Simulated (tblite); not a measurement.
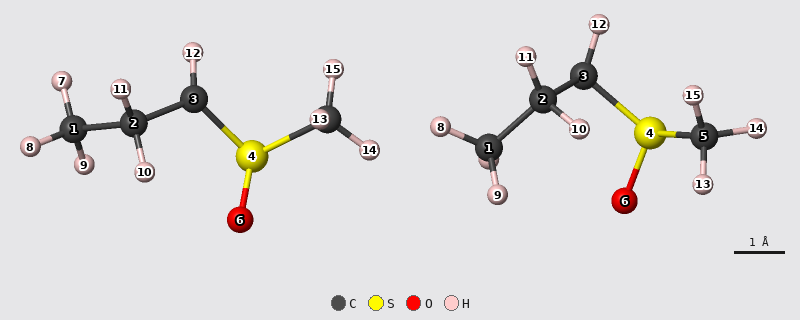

Two geometries of C4H9OS (multiplicity 2), drawn at one scale. One is the start of a relaxation, the other its converged end. Style: ball-and-stick. Shown at a tilt.

Level of theory: GFN2-xTB geometry optimisation, gas phase in tblite 0.8.0. 

**Which geometry has the lower energy?**

The left one is the relaxed one. Over 137 geometry steps the energy falls by 1.645 eV. H9 moves most after the best rigid fit: 1.79 Å. By element the largest moves are H 1.79 Å, O 1.53 Å, C 0.91 Å, S 0.58 Å. Among the contacts that change: S4–C5 1.800 → 1.870 Å, S4–O6 1.519 → 1.464 Å, C5–H14 1.134 → 1.084 Å, C2–C3 1.522 → 1.474 Å. Bond angles that change, for instance: C3–S4–C5 112.6° → 97.2°, C2–C3–S4 107.2° → 119.6°, C2–C3–H12 109.4° → 119.8°. Groups turn about C1–C2 by about 65°, S4–C5 by about 45°.

Cost: the GFN2-xTB geometry optimisation behind this (15 atoms in its input) needed 0.76 s of wall time on one thread of Arm Neoverse V1, with a peak memory of 0.18 GiB. The host was shared with other jobs.
